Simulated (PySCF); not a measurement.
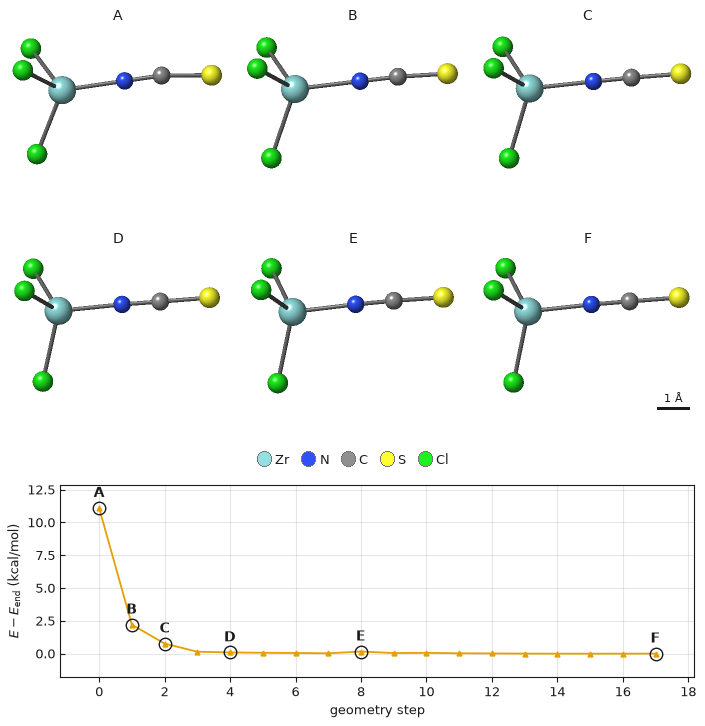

Frames of a relaxation of ZrCNSCl₃, marked on the history of the run. A ball-and-stick model, seen from a free direction.

The start comes from GFN2-xTB. Its atoms were then displaced at random by about 0.03 Å.

Theory: PBE0-D3(BJ)/def2-SVP geometry optimisation, gas phase (PySCF 2.14.0, density-fitted response routines). 

Question: Describe the path.

Answer: The energy falls by 11.1 kcal/mol in 17 geometry steps. The atom that moves furthest after the best rigid fit is a Cl atom (0.27 Å). Largest moves by element: Cl 0.27 Å, Zr 0.15 Å, C 0.11 Å, N 0.11 Å, S 0.10 Å. Some distances before and after: Cl–Zr 2.219 → 2.331 Å, Cl–Zr 2.375 → 2.324 Å, C–N 1.181 → 1.209 Å, N–Zr 1.992 → 2.015 Å. Bond angles that change, for instance: N–Zr–Cl 120.1° → 108.7°, Cl–Zr–Cl 100.9° → 110.2°, Cl–Zr–Cl 100.5° → 108.6°. From step 0 to 1: Cl atoms move most (0.13 Å), energy −8.89 kcal/mol. From step 1 to 2: a Cl atom moves most (0.08 Å), energy −1.44 kcal/mol. From step 2 to 4: a Cl atom moves most (0.12 Å), energy −0.68 kcal/mol. From step 4 to 8: a Cl atom moves most (0.10 Å), energy +0.07 kcal/mol. From step 8 to 17: a Cl atom moves most (0.08 Å), energy −0.16 kcal/mol.

Time and hardware: the PBE0-D3(BJ)/def2-SVP geometry optimisation behind this (7 atoms in its input) took 2.9 min of wall time on one thread of AMD EPYC 7B13, with a peak memory of 0.56 GiB. The host was shared with other jobs, which can slow a run.
